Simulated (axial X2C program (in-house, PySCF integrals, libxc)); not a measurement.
## Run report: NoLi⁻, relativistic diatomic calculation

NoLi⁻. The reference is closed-shell NoLi⁻; the roots are vertical excitation energies. The distance is the PBE0 minimum at charge −1. Computed at this level: EOM-EE-CCSD, two-component X2C with atomic mean-field Coulomb and Gaunt terms, No dyall-cv3z, Li dyall-acv3z (cores contracted) (axial X2C program (in-house, PySCF integrals, libxc)).

Input:
```
{"zs": [102, 3], "q": -1, "bas": ["dyall-cv3z", "dyall-acv3z"], "r0": 3.09, "eom": "ee", "thr": -1.0, "nmax": 88}
```

The line is the task of a batch: nuclear charges, charge, bases, a first guess of the distance and further settings. This report covers the levels named above. The log is that of the reference distance 3.967 Å.

The run was one of a batch that the task file lists, launched with:
```bash
python <driver script> task.json out
```

Log:
```
two-component X2C + atomic mean field  HF
basis functions 269  fitting functions 1172  grid points 5090
iter        total energy     max residual
   1     -36687.280038829     2.39e+00
   2     -36687.327347669     1.92e-02
   3     -36687.329302194     7.76e-02
   4     -36687.329802137     1.32e-02
   5     -36687.329827861     1.67e-03
   6     -36687.329832982     2.65e-03
   7     -36687.329834086     4.63e-04
   8     -36687.329834409     2.00e-04
   9     -36687.329834482     1.40e-04
  10     -36687.329834532     2.41e-05
  11     -36687.329834545     2.31e-05
  12     -36687.329834550     1.90e-05
  13     -36687.329834551     4.97e-06
  14     -36687.329834552     2.91e-06
  15     -36687.329834552     3.04e-06
  16     -36687.329834552     9.39e-07
converged
one-electron -49690.89685995  Coulomb 13592.97269699  exact exchange -585.91808957  xc functional 0.00000000  nuclear repulsion 40.81881183  atomic mean-field constant -44.30639386
correlated 18  virtual 340  natural virtual 82  E(MP2) -0.730844567  MP2 remainder -0.248534122
iter   CCSD correlation   residual
   1     -0.436154461   2.21e-01
   2     -0.458284328   1.01e-01
   3     -0.454858371   4.53e-02
   4     -0.454928894   1.84e-02
   5     -0.455287395   8.44e-03
   6     -0.455366479   4.49e-03
   7     -0.455331569   2.38e-03
   8     -0.455329599   1.29e-03
   9     -0.455340637   7.64e-04
  10     -0.455321506   5.38e-04
  11     -0.455331799   3.56e-04
  12     -0.455329942   2.43e-04
  13     -0.455328529   1.67e-04
  14     -0.455330252   9.55e-05
  15     -0.455329978   6.07e-05
  16     -0.455329182   3.79e-05
  17     -0.455329174   2.38e-05
  18     -0.455329376   1.43e-05
  19     -0.455329325   9.62e-06
  20     -0.455329312   6.17e-06
(T) -0.010413499791765889  T1 0.0194  D1 0.0522  max T2 0.080
EOM-EE-CCSD roots
2*Omega      energy/Eh   energy/eV  one-particle weight
    0       0.01976318      0.5378      0.931
    0       0.02298639      0.6255      0.917
    0       0.02815030      0.7660      0.937  not converged
    0       0.03635047      0.9891      0.923  not converged
    0       0.03769910      1.0258      0.901
    2       0.02108347      0.5737      0.929
    2       0.02750233      0.7484      0.937
    2       0.03293951      0.8963      0.898
    2       0.03635979      0.9894      0.922
    4       0.02555456      0.6954      0.935
    4       0.04148817      1.1290      0.924
    4       0.05139543      1.3985      0.901
    6       0.09938305      2.7044      0.774
```

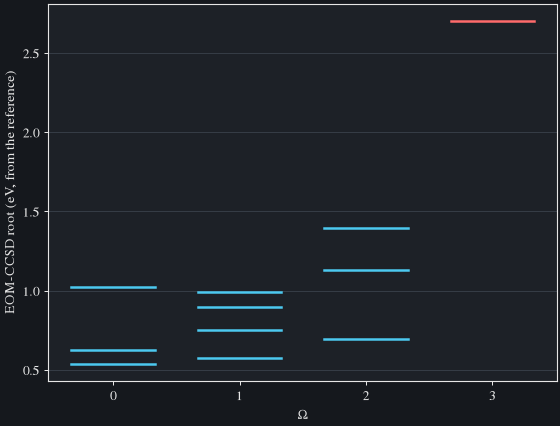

EOM-CCSD roots by Ω at 3.97 Å; roots whose one-particle weight is under 0.8 have the second colour. The lowest has Ω = 0 and lies at 0.538 eV, with one-particle weight 0.93. 1 of the 11 roots are less well described at this level.

Summary:

```tsv
quantity	value
outcome	converged
HF energy of the reference NoLi⁻	−36687.32983 hartree
MP2 energy of the reference NoLi⁻	−36688.06068 hartree
CCSD energy of the reference NoLi⁻ (with the MP2 share of the virtual spinors left out of the coupled-cluster step)	−36688.03370 hartree
CCSD(T) energy of the reference NoLi⁻	−36688.04411 hartree
T1 diagnostic (spinor form; for a closed shell √2 times the usual value)	0.019
hardware	1 thread of Arm Neoverse V2, 112 GiB of memory available, shared host
wall time	74 s
peak memory	1.1 GiB
```

Remarks:

Limits: some roots did not converge.
